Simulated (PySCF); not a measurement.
NMR shielding calculation of C6H7FOS

System: C6H7FOS.
Method: GIAO PBE0/pcSseg-1 NMR shielding, non-relativistic, gas phase (PySCF 2.14.0).

The geometry comes from this level: GFN2-xTB. It belongs to a series of runs on one base structure; here: PBE0/pcSseg-1; guess sap. Figures and captions count atoms from 1; the log counts them from 0 in places.

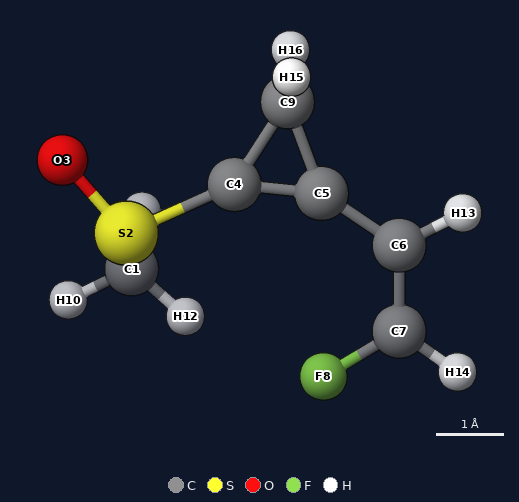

Fig. 1: The structure (ball-and-stick view, seen at a tilt; atoms are numbered from 1 in the order of the input).

Input
```
{"job": {"kind": "nmr", "xc": "PBE0", "basis": "pcSseg-1", "pop": false, "scf": {"guess": "sap"}}, "charge": 0, "multiplicity": 1}
C      1.067635     1.903706     0.903854
S      0.864362     0.352477     1.900258
O      2.198013    -0.026335     2.355554
C      0.501632    -0.642480     0.470727
C     -0.330175    -1.005497    -0.484452
C     -1.500920    -0.809248    -1.254943
C     -2.330539     0.227136    -1.114942
F     -2.110589     1.201282    -0.218114
C      0.861633    -1.895934    -0.281428
H      1.346596     2.693792     1.593720
H      1.849294     1.762058     0.166163
H      0.117608     2.127006     0.434916
H     -1.734830    -1.550199    -2.004693
H     -3.227802     0.396590    -1.689371
H      0.732915    -2.861318     0.194335
H      1.687569    -1.864091    -0.982995
```

The first line tells a small driver script what to run in PySCF; the rest is the geometry in Å.

Hardware: 1 CPU thread, shared host.

Launch command:
```bash
OMP_NUM_THREADS=1 python <driver script> task.json out
```

The program's output
```
final grid: 139416 points
cycle   1  E = -764.9967731840  dE =  3.523e+01  |g| = 8.380e+00  |ddm| = 1.176e+02
cycle   2  E = -618.4006901385  dE =  1.466e+02  |g| = 2.243e+01  |ddm| = 1.182e+02
cycle   3  E = -718.0113395982  dE = -9.961e+01  |g| = 1.273e+01  |ddm| = 4.010e+01
cycle   4  E = -775.9202982004  dE = -5.791e+01  |g| = 9.410e+00  |ddm| = 2.564e+01
cycle   5  E = -797.0627452681  dE = -2.114e+01  |g| = 4.365e+00  |ddm| = 2.485e+01
cycle   6  E = -791.7344632397  dE =  5.328e+00  |g| = 5.943e+00  |ddm| = 1.186e+01
cycle   7  E = -803.8017687009  dE = -1.207e+01  |g| = 2.123e+00  |ddm| = 1.108e+01
cycle   8  E = -804.7606134040  dE = -9.588e-01  |g| = 1.581e+00  |ddm| = 3.832e+00
cycle   9  E = -805.1971457390  dE = -4.365e-01  |g| = 5.439e-01  |ddm| = 1.607e+00
cycle  10  E = -805.2615917131  dE = -6.445e-02  |g| = 2.948e-01  |ddm| = 9.304e-01
cycle  11  E = -805.2825524739  dE = -2.096e-02  |g| = 1.082e-01  |ddm| = 3.946e-01
cycle  12  E = -805.2845562504  dE = -2.004e-03  |g| = 3.284e-02  |ddm| = 1.046e-01
cycle  13  E = -805.2847533943  dE = -1.971e-04  |g| = 1.114e-02  |ddm| = 5.515e-02
cycle  14  E = -805.2847822402  dE = -2.885e-05  |g| = 3.297e-03  |ddm| = 1.641e-02
cycle  15  E = -805.2847843201  dE = -2.080e-06  |g| = 1.671e-03  |ddm| = 4.230e-03
cycle  16  E = -805.2847849731  dE = -6.530e-07  |g| = 5.373e-04  |ddm| = 2.238e-03
cycle  17  E = -805.2847850519  dE = -7.885e-08  |g| = 8.379e-05  |ddm| = 7.774e-04
cycle  18  E = -805.2847850535  dE = -1.525e-09  |g| = 4.461e-05  |ddm| = 1.344e-04
cycle  19  E = -805.2847850539  dE = -4.438e-10  |g| = 1.666e-05  |ddm| = 5.801e-05
converged SCF energy = -805.2847850539

GIAO shielding tensors (ppm)
atom      isotropic    diamagn.    paramagn.     s11        s22        s33       span
  0 C      137.234     253.852    -116.618     99.634    131.108    180.960     81.326
  1 S      176.062    1051.637    -875.576    -14.693    103.653    439.224    453.916
  2 O      292.962     393.179    -100.217     77.063    308.880    492.943    415.880
  3 C       43.442     263.268    -219.826    -70.238     80.695    119.868    190.106
  4 C       66.954     257.619    -190.664    -60.654     90.229    171.288    231.942
  5 C       80.672     260.943    -180.271    -19.098    104.728    156.387    175.485
  6 C       23.606     245.166    -221.560    -61.234     52.985     79.067    140.301
  7 F      280.102     479.136    -199.034    161.644    252.812    425.850    264.206
  8 C      169.709     252.367     -82.658    134.027    150.461    224.640     90.613
  9 H       29.026      28.942       0.083     26.185     26.612     34.281      8.096
 10 H       28.666      31.426      -2.760     26.036     28.004     31.956      5.920
 11 H       29.348      32.183      -2.835     24.896     28.881     34.267      9.372
 12 H       25.665      29.022      -3.357     23.290     26.714     26.991      3.700
 13 H       24.865      27.342      -2.477     21.729     26.198     26.667      4.939
 14 H       29.966      31.727      -1.761     25.152     26.634     38.114     12.962
 15 H       29.836      32.149      -2.313     24.958     26.943     37.608     12.649
```

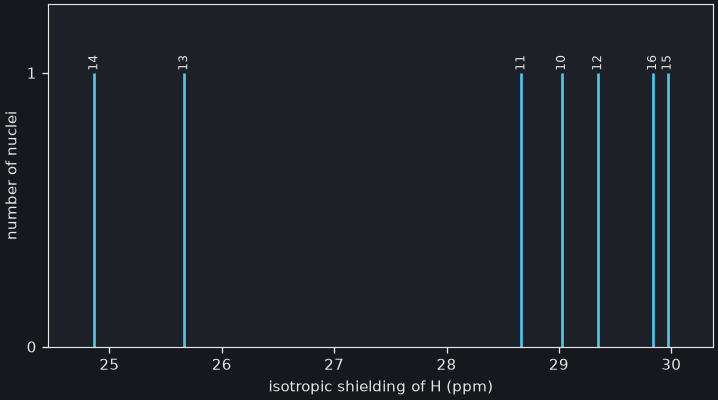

Fig. 2: Isotropic shieldings of the hydrogen nuclei in this fixed geometry, labelled by atom number; shielding grows to the right, so chemical shift grows to the left. The least shielded is H14 (24.9 ppm), the most shielded H15 (30.0 ppm).

Results in brief

- outcome: converged
- total energy: −805.284785 hartree
- HOMO: −6.42 eV
- LUMO: −1.77 eV
- dipole moment: 4.98 D
- isotropic shielding, C: 23.6 to 169.7 ppm
- isotropic shielding, S: 176.1 ppm
- isotropic shielding, O: 293.0 ppm
- isotropic shielding, F: 280.1 ppm
- isotropic shielding, H: 24.9 to 30.0 ppm
- wall time: 30 s
- peak memory: 0.89 GiB

Remarks

Settings chosen away from the usual ones: PBE0/pcSseg-1; guess sap.

Hardware used: one thread of Arm Neoverse V2. The machine was shared with other jobs.
